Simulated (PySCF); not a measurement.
## Electronic structure of C₄H₁₂OSi₂ (SMILES CC(C)(C=O)[SiH2][SiH3]) in real space

Input

```
{"job": {"kind": "uv", "xc": "wB97X-D", "basis": "def2-SVPD", "nstates": 8, "ntriplets": 3}, "charge": 0, "multiplicity": 1}
C     -1.040691     0.663796     1.147038
C     -0.718053    -0.230928    -0.051117
C     -1.954248    -0.448039    -0.910008
C     -0.113033    -1.494725     0.400498
O      0.881152    -1.568158     1.090414
Si     0.753760     0.595434    -1.029230
Si     2.631443     0.475512     0.317636
H     -0.195071     0.713757     1.828033
H     -1.289460     1.671491     0.820650
H     -1.894961     0.263550     1.694270
H     -2.757240    -0.906568    -0.331937
H     -2.316570     0.502518    -1.295074
H     -1.730439    -1.093032    -1.757029
H     -0.585050    -2.421127     0.017802
H      0.204952     1.910184    -1.400599
H      0.820352    -0.146231    -2.300027
H      3.577515     1.479951    -0.201346
H      2.385849     0.844846     1.711140
H      3.329991    -0.802983     0.241427
```

Command:

```sh
OMP_NUM_THREADS=1 python probes_run.py task.json out
```

Geometry: GFN2-xTB.

Method: wB97X-D/def2-SVPD, SCF density, gas phase (PySCF 2.14.0).

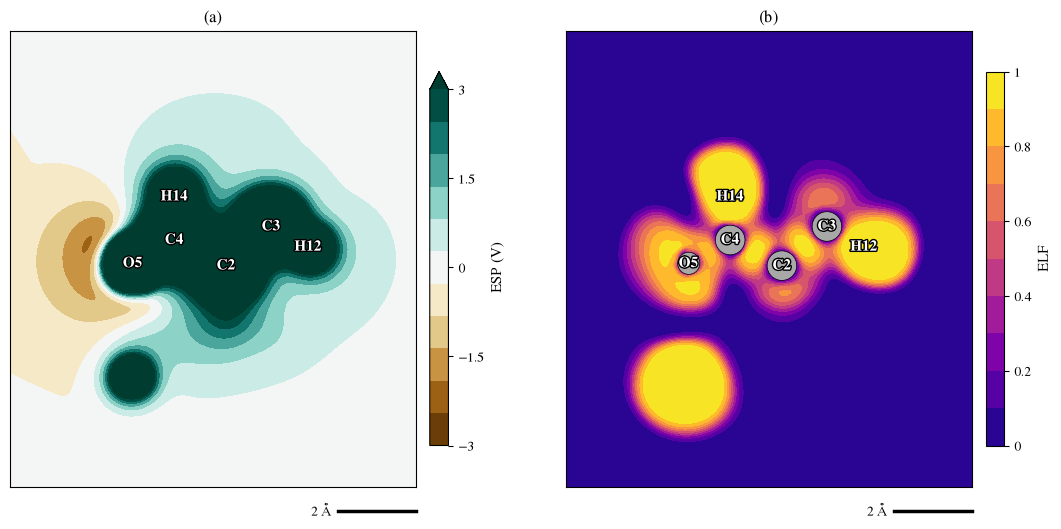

Figure 1. (a) electrostatic potential; (b) electron localisation function on the plane of atoms C3, C2 and C4. Grey discs cover the atomic cores in the ELF map.

### What do the fields say about this system?

- The section cuts through C, O and H sites.
- C–O (1.21 Å): the ELF peaks at about 0.85 between the atoms; a short, multiple covalent bond.
- C–C (1.47 Å): the ELF peaks at about 0.95 between the atoms (a shared electron pair).
- C–H (1.09 Å): the ELF climbs to about 1 towards the hydrogen, as it does in any bond to H: an ordinary covalent bond to hydrogen.
- C–C (1.52 Å): the ELF peaks at about 0.95 between the atoms (a shared electron pair).
- The ELF also peaks beside O5, away from the bonds: lone-pair regions.
- In this plane, outside the dense part of the molecule, the potential is most negative (−2.0 V) near O5.

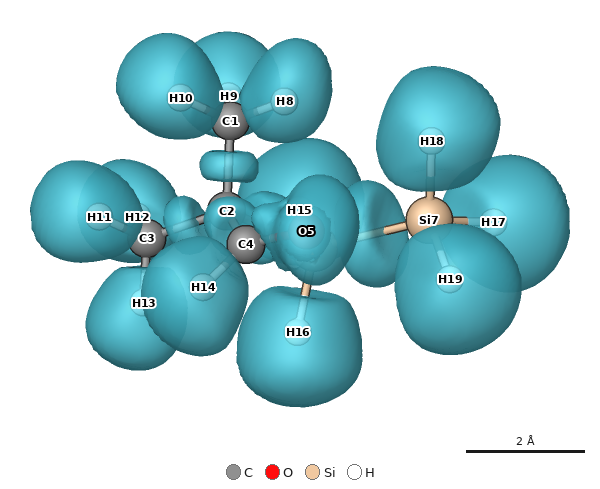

Figure 2. Isosurface of the ELF at 0.75 (cyan), seen at a tilt. Core shells and regions of very low density are left out.

### Identify the bonds, lone pairs and shells in this picture.

At this value the surface marks out three regions between bonded C–C atoms (shared pairs), one region between bonded C–Si atoms (shared pairs), one region between bonded Si–Si atoms (shared pairs), twelve regions around hydrogen nuclei and one region on O in which the atom's valence shell and bonds are merged.

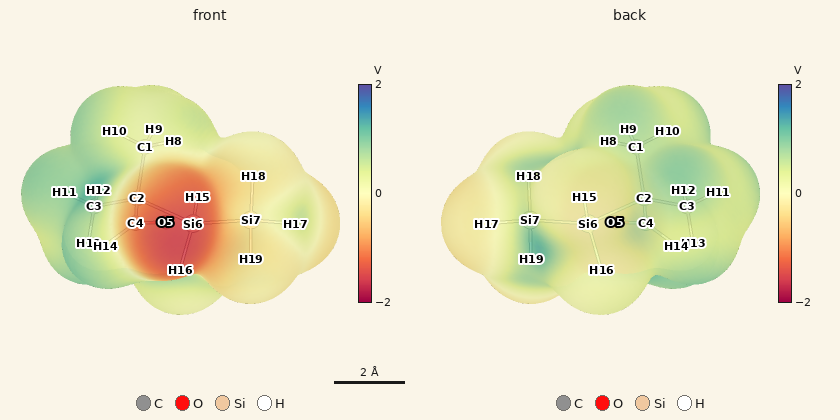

Figure 3. The molecular electrostatic potential painted on the density surface at 0.002 e/bohr³, seen from the front and from behind; the colour scale runs from red (negative) to blue (positive).

### Describe the electrostatic potential map.

The most negative region (about −1.6 V, or −37 kcal/mol for a unit charge) lies over O5, the most positive (about +1.2 V, or +28 kcal/mol for a unit charge) over C4 and Si6. O5 is a likely acceptor of a hydrogen bond.

### How polar is the molecule by this calculation?

Its dipole moment is 2.72 D.

The TDDFT wB97X-D/def2-SVPD run behind this (19 atoms in its input) needed 2.8 min of wall time on one thread of Intel Xeon at 2.5 GHz, with a peak memory of 1.1 GiB. The host was shared with other jobs, which can slow a run.
